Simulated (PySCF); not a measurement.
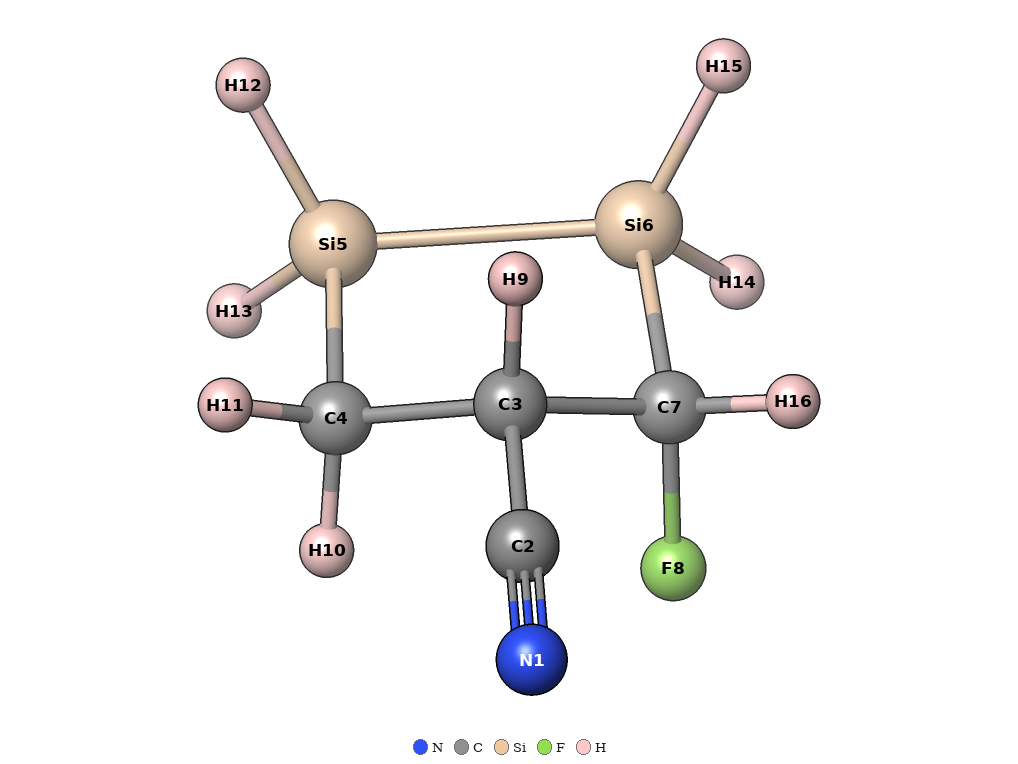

Distant atoms are faded towards the background colour. The geometry was computed by an optimisation with GFN2-xTB. No frequency run is at hand to confirm it as a minimum.

Question: What is the conformation of the ring C3–C4–Si5–Si6–C7?

Answer: It is between envelope and twist. The Cremer–Pople amplitude Q is 0.48 Å.

Question: Give the torsion angles round the ring, beginning with the bond from its second to its third atom.

Answer: 24°, 3°, −29°, 54°, −51°.

The TDDFT wB97X-D/def2-SVPD run behind this (16 atoms in its input) needed 71 s on one thread (processor not recorded).
